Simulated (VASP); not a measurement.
# Run report: GaBPN, geometry relaxation (part 1 of 6)

The run: geometry relaxation of GaBPN (interface cell, 16 atoms in the cell). Method and program: Kohn-Sham DFT of a periodic cell, PBE, VASP PAW PBE potentials, recommended, no spin polarisation (VASP 6.6.1).

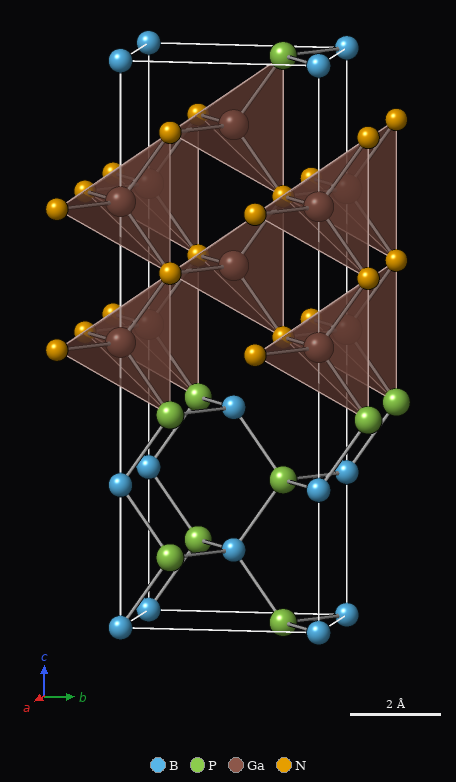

Fig. 1: The structure as given in the input (polyhedral view of the cell of the calculation, seen slightly off an axis; polyhedra are completed across the faces of the cell). An atom can appear more than once, as a periodic image.

**INCAR**
```
SYSTEM = GaBPN
ALGO = Normal ; EDIFF = 1E-6
EDIFFG = -0.02 ; ENCUT = 600
GGA = PE ; IBRION = 2
ISIF = 3 ; ISMEAR = 0
KPAR = 8 ; LASPH = .True.
LATTICE_CONSTRAINTS = .FALSE. .FALSE. .TRUE. ; LCHARG = .False.
LREAL = .False. ; LWAVE = .False.
NELM = 100 ; NSW = 40
PREC = Accurate ; SIGMA = 0.05
```

**KPOINTS**
```
k-points
0
Gamma
  7 5 2
  0 0 0
```

**POSCAR**
```
GaBPN
1.0
    3.1958207093      0.0000000000      0.0000000000
    0.0000000000      4.5195729900      0.0000000000
    0.0000000000      0.0000000000     12.7834133984
B P Ga N
4 4 4 4
Direct
    0.0000000000      0.0000000000      0.0000000000
    0.5000000000      0.5000000000      0.1257649401
    0.0000000000      0.0000000000      0.2515298802
    0.5000000000      0.5000000000      0.3772948202
    0.0000000000      0.2500000000      0.1257649401
    0.5000000000      0.7500000000      0.0000000000
    0.0000000000      0.2500000000      0.3772948202
    0.5000000000      0.7500000000      0.2515298802
    0.0000000000      0.0000000000      0.5030597603
    0.5000000000      0.5000000000      0.6272948202
    0.0000000000      0.0000000000      0.7515298802
    0.5000000000      0.5000000000      0.8757649401
    0.0000000000      0.2500000000      0.6272948202
    0.5000000000      0.7500000000      0.5030597603
    0.0000000000      0.2500000000      0.8757649401
    0.5000000000      0.7500000000      0.7515298802
```

Hardware: 8 threads of AMD EPYC (Zen 3), 1656 GiB of memory available, shared host.

Command:
```bash
cat potpaw_PBE.64/B/POTCAR potpaw_PBE.64/P/POTCAR potpaw_PBE.64/Ga_d/POTCAR potpaw_PBE.64/N/POTCAR > POTCAR
mpirun -np 8 vasp_std > vasp.out
```

**OSZICAR**
```
N       E                     dE             d eps       ncg     rms          rms(c)
DAV:   1     0.128631572702E+04    0.12863E+04   -0.49784E+04  3390   0.276E+03
DAV:   2     0.195423597083E+03   -0.10909E+04   -0.10464E+04  3080   0.794E+02
DAV:   3    -0.794556047415E+02   -0.27488E+03   -0.26242E+03  3634   0.243E+02
DAV:   4    -0.104445593821E+03   -0.24990E+02   -0.24740E+02  3842   0.772E+01
DAV:   5    -0.105576371096E+03   -0.11308E+01   -0.11264E+01  4320   0.158E+01    0.208E+01
DAV:   6    -0.962164206305E+02    0.93600E+01   -0.37994E+01  5528   0.467E+01    0.990E+00
DAV:   7    -0.963167924642E+02   -0.10037E+00   -0.67762E+00  3410   0.122E+01    0.543E+00
DAV:   8    -0.962109511106E+02    0.10584E+00   -0.13648E+00  4368   0.870E+00    0.229E+00
DAV:   9    -0.961868349675E+02    0.24116E-01   -0.31590E-01  4432   0.494E+00    0.857E-01
DAV:  10    -0.961892979989E+02   -0.24630E-02   -0.49603E-02  3914   0.174E+00    0.553E-01
DAV:  11    -0.961899642414E+02   -0.66624E-03   -0.10558E-02  3928   0.762E-01    0.310E-01
DAV:  12    -0.961897582681E+02    0.20597E-03   -0.52734E-03  4418   0.628E-01    0.149E-01
DAV:  13    -0.961898598436E+02   -0.10158E-03   -0.15783E-03  3912   0.469E-01    0.855E-02
DAV:  14    -0.961898148625E+02    0.44981E-04   -0.56049E-04  4236   0.142E-01    0.382E-02
DAV:  15    -0.961898152707E+02   -0.40818E-06   -0.12378E-04  4040   0.804E-02    0.233E-02
DAV:  16    -0.961898171367E+02   -0.18660E-05   -0.55679E-05  4970   0.645E-02    0.128E-02
DAV:  17    -0.961898157832E+02    0.13535E-05   -0.16177E-05  4016   0.405E-02    0.531E-03
DAV:  18    -0.961898159555E+02   -0.17230E-06   -0.39262E-06  2910   0.108E-02
   1 F= -.96189816E+02 E0= -.96189816E+02  d E =-.961898E+02
       N       E                     dE             d eps       ncg     rms          rms(c)
DAV:   1    -0.757888902270E+02    0.20401E+02   -0.34711E+03  3548   0.488E+02    0.302E+01
DAV:   2    -0.966788146293E+02   -0.20890E+02   -0.26395E+02  3680   0.115E+02    0.110E+01
DAV:   3    -0.967347120111E+02   -0.55897E-01   -0.18606E+01  4248   0.452E+01    0.108E+01
DAV:   4    -0.968520160866E+02   -0.11730E+00   -0.33143E+00  3650   0.115E+01    0.899E+00
DAV:   5    -0.966011852528E+02    0.25083E+00   -0.49319E-01  4552   0.116E+01    0.291E+00
DAV:   6    -0.965537362825E+02    0.47449E-01   -0.31257E-01  4702   0.520E+00    0.184E+00
DAV:   7    -0.965603817728E+02   -0.66455E-02   -0.95008E-02  3896   0.210E+00    0.127E+00
DAV:   8    -0.965586892956E+02    0.16925E-02   -0.90265E-03  4508   0.647E-01    0.647E-01
DAV:   9    -0.965582608315E+02    0.42846E-03   -0.62363E-03  4954   0.626E-01    0.175E-01
DAV:  10    -0.965582022028E+02    0.58629E-04   -0.16898E-03  4468   0.681E-01    0.822E-02
DAV:  11    -0.965581808512E+02    0.21352E-04   -0.29715E-04  3664   0.119E-01    0.346E-02
DAV:  12    -0.965581722131E+02    0.86382E-05   -0.12792E-04  4310   0.717E-02    0.100E-02
DAV:  13    -0.965581726140E+02   -0.40096E-06   -0.20801E-05  3842   0.702E-02    0.530E-03
DAV:  14    -0.965581724973E+02    0.11679E-06   -0.44358E-06  2914   0.163E-02
   2 F= -.96558172E+02 E0= -.96558172E+02  d E =-.368357E+00
       N       E                     dE             d eps       ncg     rms          rms(c)
DAV:   1    -0.964326188145E+02    0.12555E+00   -0.44584E+02  3534   0.108E+02    0.114E+01
DAV:   2    -0.983467814898E+02   -0.19142E+01   -0.24792E+01  3760   0.362E+01    0.388E+00
DAV:   3    -0.982955483407E+02    0.51233E-01   -0.22351E+00  4360   0.185E+01    0.322E+00
DAV:   4    -0.982660311126E+02    0.29517E-01   -0.59729E-01  4848   0.172E+01    0.159E+00
DAV:   5    -0.982629371685E+02    0.30939E-02   -0.24105E-01  4538   0.464E+00    0.444E-01
DAV:   6    -0.982623436147E+02    0.59355E-03   -0.37901E-02  4490   0.305E+00    0.261E-01
DAV:   7    -0.982624802273E+02   -0.13661E-03   -0.11777E-02  5554   0.161E+00    0.919E-02
DAV:   8    -0.982632536487E+02   -0.77342E-03   -0.85755E-03  3380   0.555E-01    0.331E-02
DAV:   9    -0.982632710128E+02   -0.17364E-04   -0.26373E-04  5270   0.264E-01    0.164E-02
DAV:  10    -0.982632942850E+02   -0.23272E-04   -0.24186E-04  3504   0.148E-01    0.117E-02
DAV:  11    -0.982632916748E+02    0.26102E-05   -0.28313E-05  3242   0.171E-01    0.307E-03
DAV:  12    -0.982632925582E+02   -0.88339E-06   -0.12440E-05  2872   0.294E-02    0.269E-03
DAV:  13    -0.982632926305E+02   -0.72321E-07   -0.19973E-06  2270   0.220E-02
   3 F= -.98263293E+02 E0= -.98263293E+02  d E =-.207348E+01
       N       E                     dE             d eps       ncg     rms          rms(c)
DAV:   1    -0.982653124133E+02   -0.20199E-02   -0.13587E-01  3742   0.173E+00    0.154E-01
DAV:   2    -0.982656778196E+02   -0.36541E-03   -0.63523E-03  3896   0.597E-01    0.624E-02
DAV:   3    -0.982656442109E+02    0.33609E-04   -0.49107E-04  4678   0.186E-01    0.378E-02
DAV:   4    -0.982656242224E+02    0.19988E-04   -0.88020E-05  4320   0.101E-01    0.932E-03
DAV:   5    -0.982656262127E+02   -0.19903E-05   -0.32487E-05  3860   0.702E-02    0.836E-03
DAV:   6    -0.982656267221E+02   -0.50939E-06   -0.67605E-06  2888   0.220E-02
   4 F= -.98265627E+02 E0= -.98265627E+02  d E =-.207581E+01
       N       E                     dE             d eps       ncg     rms          rms(c)
DAV:   1    -0.986166244487E+02   -0.35100E+00   -0.11946E+02  2976   0.458E+01    0.353E+00
DAV:   2    -0.990828563272E+02   -0.46623E+00   -0.56564E+00  4184   0.130E+01    0.160E+00
DAV:   3    -0.990553335959E+02    0.27523E-01   -0.29001E-01  3874   0.370E+00    0.120E+00
DAV:   4    -0.990428857908E+02    0.12448E-01   -0.96780E-02  4680   0.375E+00    0.518E-01
DAV:   5    -0.990416907138E+02    0.11951E-02   -0.26849E-02  4108   0.180E+00    0.196E-01
DAV:   6    -0.990420845112E+02   -0.39380E-03   -0.84298E-03  4488   0.817E-01    0.109E-01
DAV:   7    -0.990421412316E+02   -0.56720E-04   -0.19160E-03  3946   0.612E-01    0.102E-01
DAV:   8    -0.990421269449E+02    0.14287E-04   -0.43855E-04  4004   0.131E-01    0.515E-02
DAV:   9    -0.990421199581E+02    0.69868E-05   -0.94289E-05  4466   0.886E-02    0.112E-02
DAV:  10    -0.990421227474E+02   -0.27893E-05   -0.31877E-05  3474   0.565E-02    0.490E-03
DAV:  11    -0.990421229995E+02   -0.25200E-06   -0.22269E-06  2330   0.164E-02
   5 F= -.99042123E+02 E0= -.99042123E+02  d E =-.776496E+00
       N       E                     dE             d eps       ncg     rms          rms(c)
DAV:   1    -0.990326434292E+02    0.94793E-02   -0.50835E+01  2992   0.304E+01    0.198E+00
DAV:   2    -0.992094426131E+02   -0.17680E+00   -0.22002E+00  4200   0.869E+00    0.973E-01
DAV:   3    -0.991981499753E+02    0.11293E-01   -0.12357E-01  3944   0.251E+00    0.651E-01
DAV:   4    -0.991927144831E+02    0.54355E-02   -0.37158E-02  4624   0.290E+00    0.248E-01
DAV:   5    -0.991925562387E+02    0.15824E-03   -0.12810E-02  4232   0.136E+00    0.111E-01
DAV:   6    -0.991928834147E+02   -0.32718E-03   -0.35435E-03  3948   0.382E-01    0.789E-02
DAV:   7    -0.991928737578E+02    0.96568E-05   -0.34406E-04  4256   0.306E-01    0.630E-02
DAV:   8    -0.991928530064E+02    0.20751E-04   -0.94634E-05  4066   0.725E-02    0.232E-02
DAV:   9    -0.991928542197E+02   -0.12133E-05   -0.52901E-05  3816   0.402E-02    0.640E-03
DAV:  10    -0.991928542061E+02    0.13602E-07   -0.57923E-06  3118   0.212E-02
   6 F= -.99192854E+02 E0= -.99192854E+02  d E =-.927227E+00
       N       E                     dE             d eps       ncg     rms          rms(c)
DAV:   1    -0.991432466531E+02    0.49608E-01   -0.52800E+01  3064   0.342E+01    0.219E+00
DAV:   2    -0.993773675387E+02   -0.23412E+00   -0.27405E+00  4024   0.960E+00    0.943E-01
DAV:   3    -0.993761979686E+02    0.11696E-02   -0.17989E-01  4644   0.248E+00    0.640E-01
DAV:   4    -0.993702432307E+02    0.59547E-02   -0.31075E-02  4608   0.192E+00    0.195E-01
DAV:   5    -0.993708280950E+02   -0.58486E-03   -0.11335E-02  3934   0.112E+00    0.118E-01
DAV:   6    -0.993709949385E+02   -0.16684E-03   -0.20029E-03  3948   0.368E-01    0.700E-02
DAV:   7    -0.993709681606E+02    0.26778E-04   -0.30752E-04  4494   0.395E-01    0.409E-02
DAV:   8    -0.993709643101E+02    0.38504E-05   -0.12794E-04  3958   0.854E-02    0.106E-02
DAV:   9    -0.993709651245E+02   -0.81433E-06   -0.27193E-05  4202   0.713E-02    0.587E-03
DAV:  10    -0.993709647147E+02    0.40978E-06   -0.21025E-06  2306   0.305E-02
   7 F= -.99370965E+02 E0= -.99370965E+02  d E =-.178111E+00
       N       E                     dE             d eps       ncg     rms          rms(c)
DAV:   1    -0.993709897821E+02   -0.24658E-04   -0.13767E-01  3094   0.177E+00    0.989E-02
DAV:   2    -0.993715283966E+02   -0.53861E-03   -0.64759E-03  3930   0.509E-01    0.467E-02
DAV:   3    -0.993715231800E+02    0.52166E-05   -0.46010E-04  4240   0.165E-01    0.305E-02
DAV:   4    -0.993715080238E+02    0.15156E-04   -0.10132E-04  4530   0.151E-01    0.980E-03
DAV:   5    -0.993715093419E+02   -0.13180E-05   -0.35552E-05  4186   0.831E-02    0.576E-03
DAV:   6    -0.993715099306E+02   -0.58876E-06   -0.89243E-06  2984   0.176E-02
   8 F= -.99371510E+02 E0= -.99371510E+02  d E =-.178656E+00
       N       E                     dE             d eps       ncg     rms          rms(c)
DAV:   1    -0.993297489917E+02    0.41760E-01   -0.53697E+01  3096   0.355E+01    0.151E+00
DAV:   2    -0.995500305639E+02   -0.22028E+00   -0.24422E+00  3936   0.105E+01    0.639E-01
DAV:   3    -0.995606766066E+02   -0.10646E-01   -0.23147E-01  4538   0.368E+00    0.477E-01
DAV:   4    -0.995592886546E+02    0.13880E-02   -0.22515E-02  4496   0.135E+00    0.262E-01
DAV:   5    -0.995586210923E+02    0.66756E-03   -0.62050E-03  4392   0.752E-01    0.698E-02
DAV:   6    -0.995587618380E+02   -0.14075E-03   -0.18982E-03  4304   0.447E-01    0.627E-02
DAV:   7    -0.995587729513E+02   -0.11113E-04   -0.34964E-04  4246   0.196E-01    0.454E-02
DAV:   8    -0.995587653244E+02    0.76270E-05   -0.88658E-05  4564   0.175E-01    0.197E-02
DAV:   9    -0.995587654305E+02   -0.10615E-06   -0.28908E-05  4430   0.621E-02    0.691E-03
DAV:  10    -0.995587648801E+02    0.55042E-06   -0.62843E-06  3596   0.239E-02
   9 F= -.99558765E+02 E0= -.99558765E+02  d E =-.187255E+00
       N       E                     dE             d eps       ncg     rms          rms(c)
DAV:   1    -0.995542916351E+02    0.44738E-02   -0.37651E+00  3100   0.912E+00    0.382E-01
DAV:   2    -0.995674532657E+02   -0.13162E-01   -0.14410E-01  4336   0.225E+00    0.169E-01
DAV:   3    -0.995674459719E+02    0.72939E-05   -0.60753E-03  4488   0.427E-01    0.116E-01
DAV:   4    -0.995672217287E+02    0.22424E-03   -0.81124E-04  4328   0.320E-01    0.423E-02
DAV:   5    -0.995672432816E+02   -0.21553E-04   -0.45992E-04  4618   0.193E-01    0.284E-02
DAV:   6    -0.995672480084E+02   -0.47268E-05   -0.89580E-05  3840   0.536E-02    0.248E-02
DAV:   7    -0.995672458080E+02    0.22004E-05   -0.87931E-06  4130   0.535E-02    0.126E-02
DAV:   8    -0.995672454366E+02    0.37139E-06   -0.53522E-06  3234   0.137E-02
  10 F= -.99567245E+02 E0= -.99567245E+02  d E =-.195736E+00
       N       E                     dE             d eps       ncg     rms          rms(c)
DAV:   1    -0.995424903891E+02    0.24755E-01   -0.41060E+01  2988   0.287E+01    0.153E+00
DAV:   2    -0.996809524888E+02   -0.13846E+00   -0.16257E+00  4176   0.739E+00    0.662E-01
DAV:   3    -0.996784068336E+02    0.25457E-02   -0.87663E-02  4274   0.169E+00    0.460E-01
DAV:   4    -0.996741848932E+02    0.42219E-02   -0.15127E-02  5448   0.154E+00    0.150E-01
DAV:   5    -0.996746338318E+02   -0.44894E-03   -0.84254E-03  3666   0.550E-01    0.866E-02
DAV:   6    -0.996747330919E+02   -0.99260E-04   -0.16054E-03  4308   0.320E-01    0.582E-02
DAV:   7    -0.996747108700E+02    0.22222E-04   -0.14126E-04  4586   0.363E-01    0.329E-02
DAV:   8    -0.996747095694E+02    0.13007E-05   -0.61220E-05  4158   0.614E-02    0.118E-02
DAV:   9    -0.996747098333E+02   -0.26394E-06   -0.15545E-05  4386   0.805E-02    0.355E-03
DAV:  10    -0.996747101306E+02   -0.29726E-06   -0.30836E-06  2542   0.132E-02
  11 F= -.99674710E+02 E0= -.99674710E+02  d E =-.107465E+00
       N       E                     dE             d eps       ncg     rms          rms(c)
DAV:   1    -0.996721159378E+02    0.25939E-02   -0.22799E+00  3008   0.683E+00    0.337E-01
DAV:   2    -0.996790565110E+02   -0.69406E-02   -0.83098E-02  4376   0.197E+00    0.149E-01
DAV:   3    -0.996790684378E+02   -0.11927E-04   -0.63123E-03  4004   0.506E-01    0.941E-02
DAV:   4    -0.996788489803E+02    0.21946E-03   -0.97054E-04  4482   0.880E-01    0.289E-02
DAV:   5    -0.996788824145E+02   -0.33434E-04   -0.53827E-04  4390   0.232E-01    0.181E-02
DAV:   6    -0.996788822926E+02    0.12187E-06   -0.46424E-05  5062   0.109E-01    0.132E-02
DAV:   7    -0.996788836004E+02   -0.13077E-05   -0.25039E-05  3918   0.335E-02    0.602E-03
DAV:   8    -0.996788839405E+02   -0.34011E-06   -0.41029E-06  2650   0.124E-02
  12 F= -.99678884E+02 E0= -.99678884E+02  d E =-.111639E+00
       N       E                     dE             d eps       ncg     rms          rms(c)
DAV:   1    -0.996568836365E+02    0.22000E-01   -0.22383E+01  3012   0.222E+01    0.113E+00
DAV:   2    -0.997407345058E+02   -0.83851E-01   -0.93487E-01  4232   0.600E+00    0.512E-01
DAV:   3    -0.997411500781E+02   -0.41557E-03   -0.56535E-02  3930   0.166E+00    0.354E-01
DAV:   4    -0.997400390602E+02    0.11110E-02   -0.10003E-02  4604   0.856E-01    0.126E-01
DAV:   5    -0.997400537954E+02   -0.14735E-04   -0.25530E-03  4270   0.384E-01    0.532E-02
DAV:   6    -0.997400756630E+02   -0.21868E-04   -0.37049E-04  4130   0.177E-01    0.287E-02
DAV:   7    -0.997400736247E+02    0.20384E-05   -0.58484E-05  4146   0.125E-01    0.187E-02
DAV:   8    -0.997400716916E+02    0.19331E-05   -0.16713E-05  4056   0.804E-02    0.764E-03
DAV:   9    -0.997400718614E+02   -0.16978E-06   -0.85287E-06  3580   0.374E-02
  13 F= -.99740072E+02 E0= -.99740072E+02  d E =-.611879E-01
       N       E                     dE             d eps       ncg     rms          rms(c)
DAV:   1    -0.997383414934E+02    0.17302E-02   -0.11487E+00  3006   0.495E+00    0.251E-01
DAV:   2    -0.997423381894E+02   -0.39967E-02   -0.44038E-02  4416   0.119E+00    0.118E-01
DAV:   3    -0.997422775826E+02    0.60607E-04   -0.17440E-03  3778   0.258E-01    0.775E-02
DAV:   4    -0.997422004099E+02    0.77173E-04   -0.38896E-04  4664   0.273E-01    0.217E-02
DAV:   5    -0.997422070296E+02   -0.66198E-05   -0.13437E-04  4448   0.159E-01    0.120E-02
DAV:   6    -0.997422076755E+02   -0.64588E-06   -0.19408E-05  3676   0.499E-02    0.748E-03
DAV:   7    -0.997422072158E+02    0.45967E-06   -0.29869E-06  2536   0.297E-02
  14 F= -.99742207E+02 E0= -.99742207E+02  d E =-.633233E-01
       N       E                     dE             d eps       ncg     rms          rms(c)
DAV:   1    -0.997297593383E+02    0.12448E-01   -0.70510E+00  3006   0.125E+01    0.583E-01
DAV:   2    -0.997545152801E+02   -0.24756E-01   -0.28267E-01  4168   0.380E+00    0.262E-01
DAV:   3    -0.997553975965E+02   -0.88232E-03   -0.26946E-02  4016   0.117E+00    0.186E-01
DAV:   4    -0.997548227063E+02    0.57489E-03   -0.36274E-03  4620   0.185E+00    0.818E-02
DAV:   5    -0.997549150018E+02   -0.92296E-04   -0.24223E-03  4672   0.359E-01    0.340E-02
DAV:   6    -0.997549126985E+02    0.23033E-05   -0.28349E-04  4890   0.324E-01    0.302E-02
DAV:   7    -0.997549141777E+02   -0.14792E-05   -0.82613E-05  4626   0.927E-02    0.190E-02
DAV:   8    -0.997549147731E+02   -0.59536E-06   -0.30232E-05  4132   0.604E-02    0.598E-03
DAV:   9    -0.997549148032E+02   -0.30148E-07   -0.37748E-06  2754   0.223E-02
  15 F= -.99754915E+02 E0= -.99754915E+02  d E =-.127076E-01
       N       E                     dE             d eps       ncg     rms          rms(c)
DAV:   1    -0.997548270165E+02    0.87757E-04   -0.25613E-01  3030   0.236E+00    0.111E-01
DAV:   2    -0.997556702430E+02   -0.84323E-03   -0.96410E-03  4304   0.690E-01    0.507E-02
DAV:   3    -0.997556845807E+02   -0.14338E-04   -0.78332E-04  4066   0.188E-01    0.357E-02
DAV:   4    -0.997556607710E+02    0.23810E-04   -0.10634E-04  4488   0.335E-01    0.144E-02
DAV:   5    -0.997556641165E+02   -0.33456E-05   -0.75130E-05  4208   0.586E-02    0.647E-03
DAV:   6    -0.997556642593E+02   -0.14276E-06   -0.11955E-05  4172   0.603E-02    0.594E-03
DAV:   7    -0.997556643679E+02   -0.10862E-06   -0.34700E-06  2530   0.129E-02
  16 F= -.99755664E+02 E0= -.99755664E+02  d E =-.134572E-01
       N       E                     dE             d eps       ncg     rms          rms(c)
DAV:   1    -0.997570926631E+02   -0.14284E-02   -0.14465E+00  3118   0.608E+00    0.523E-01
DAV:   2    -0.997606717091E+02   -0.35790E-02   -0.82477E-02  3896   0.249E+00    0.223E-01
DAV:   3    -0.997602544750E+02    0.41723E-03   -0.99007E-03  4472   0.551E-01    0.122E-01
DAV:   4    -0.997600008069E+02    0.25367E-03   -0.11028E-03  4672   0.323E-01    0.378E-02
DAV:   5    -0.997600017333E+02   -0.92643E-06   -0.35938E-04  3746   0.215E-01    0.191E-02
DAV:   6    -0.997600085144E+02   -0.67811E-05   -0.10059E-04  4184   0.919E-02    0.114E-02
DAV:   7    -0.997600084826E+02    0.31770E-07   -0.13333E-05  3284   0.669E-02    0.782E-03
DAV:   8    -0.997600087512E+02   -0.26854E-06   -0.63666E-06  3396   0.254E-02
  17 F= -.99760009E+02 E0= -.99760009E+02  d E =-.434438E-02
       N       E                     dE             d eps       ncg     rms          rms(c)
DAV:   1    -0.997600280588E+02   -0.19576E-04   -0.11425E-02  3178   0.548E-01    0.461E-02
DAV:   2    -0.997600565495E+02   -0.28491E-04   -0.65139E-04  3800   0.221E-01    0.197E-02
DAV:   3    -0.997600531132E+02    0.34363E-05   -0.85606E-05  4442   0.509E-02    0.106E-02
```

The PBE cell relaxation behind this (16 atoms in its input) took 19 min (wall time) on 8 MPI ranks of AMD EPYC 7R13 (Zen 3). The machine was shared, so the time is rough.
